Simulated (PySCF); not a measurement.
# BH7O5Si2: what the fields show

The calculation's input:

```
{"job": {"kind": "nmr", "xc": "PBE0", "basis": "pcSseg-1"}, "charge": 0, "multiplicity": 1}
O     -1.613137    -0.512559     0.418790
B     -1.633229     0.822609     0.080126
O     -2.845506     1.400133    -0.135454
O     -0.481539     1.527511    -0.037276
Si     1.164787     1.324275     0.156435
O      1.694027    -0.016280    -0.634608
Si     1.531847    -1.675729    -0.524488
O      0.656086    -2.066712     0.816466
H     -2.504004    -0.879407     0.442133
H     -2.758448     2.327553    -0.377052
H      1.446508     1.236056     1.614795
H      1.795595     2.514384    -0.461137
H      0.879425    -2.117064    -1.790443
H      2.877579    -2.282902    -0.373928
H     -0.223279    -1.649131     0.828044
```

Command:

```sh
OMP_NUM_THREADS=1 python cluster_run.py task.json out
```

Geometry: PBE0-D3(BJ)/def2-SVP.

These are results of PBE0/pcSseg-1, SCF density, gas phase, non-relativistic in PySCF, not measurements.

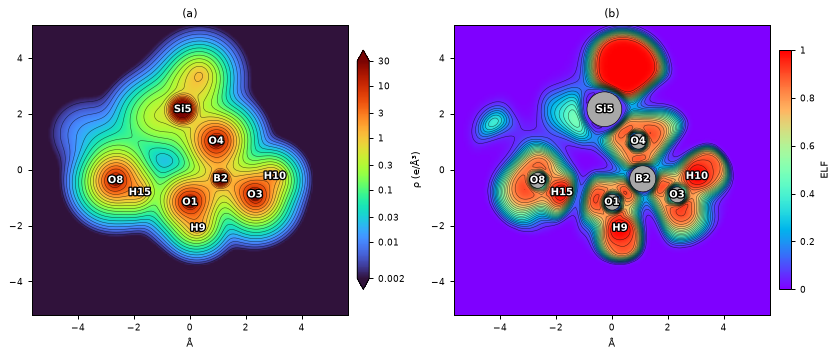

Figure 1. (a) total electron density; (b) electron localisation function on the plane of atoms O1, B2 and O3. Grey discs cover the atomic cores in the ELF map.

Question: Interpret the plot.

Answer: Atoms in the plane: O, B, Si and H. B–O (1.36 Å): the density is about 2.1 e/Å³ at the midpoint; the ELF peaks at about 0.90 between the atoms (a polar covalent bond). Si–O (1.67 Å): ρ at the midpoint is about 1 e/Å³; the ELF peaks at about 0.90 between the atoms; a polar covalent bond. O–H (0.96 Å): ρ at the midpoint is about 3.7 e/Å³; the ELF climbs to about 1 towards the hydrogen, as it does in any bond to H (a covalent bond by its length). The ELF also peaks beside O3, O8 and O4, away from the bonds: lone-pair regions.

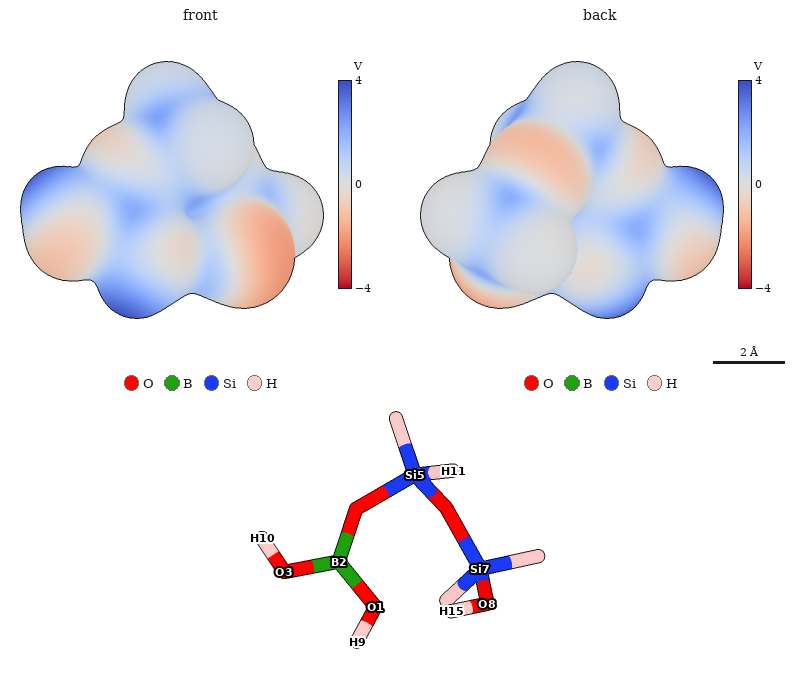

Figure 2. The electrostatic potential painted on the density surface at 0.004 e/bohr³, seen from the front and from behind; red is negative and blue positive. The bare structure is drawn below in the same view.

Question: Where is the surface potential most negative and most positive?

Answer: The most negative region (about −1.9 V) lies over O8, the most positive (about +3.6 V) over H9 and H10. O8 is a likely acceptor of a hydrogen bond.

Question: How polar is the molecule by this calculation?

Answer: Its dipole moment is 2.74 D.

The PBE0/pcSseg-1 NMR shielding run behind this (15 atoms in its input) took 36 s of wall time on one thread of Arm Neoverse V1, with a peak memory of 0.9 GiB. The host was shared, so the time is rough.
